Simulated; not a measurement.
# Unstable phonons of LaGaS₃

LaGaS₃ in the cubic space group Pm3̄m; a = 4.679 Å. Frequencies computed with PBEsol from force constants that density-functional perturbation theory gave on 4 × 4 × 4 wavevectors, at the computed lattice constants.

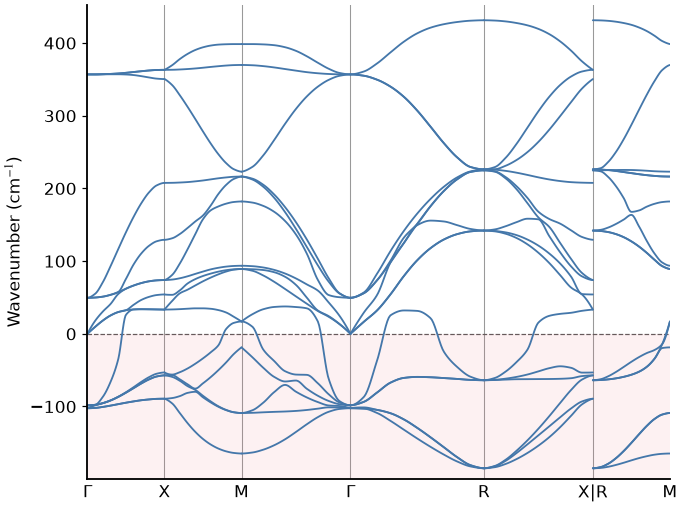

What lies below zero in the plot are imaginary frequencies. Six branches dip below zero; the softest mode has 185i cm⁻¹, at R. A static lattice of this kind isn't a minimum of the energy with PBEsol: displacing the atoms along the softest mode lowers it. In it S has 100 % of the kinetic energy. Interpolated over the whole Brillouin zone, roughly 35 % of the modes are imaginary. Whether the structure survives at higher temperature isn't settled by this: that takes anharmonic calculations.

This is a hypothetical crystal: its structure was drawn up for calculations, not measured.

Measured cost: 11 min on 8 threads of Arm Neoverse V1, shared host (DFPT phonons, PBEsol, LaGaS3, 5 atoms, k-mesh 8×8×8, cutoff 420 eV, q-mesh 4×4×4).
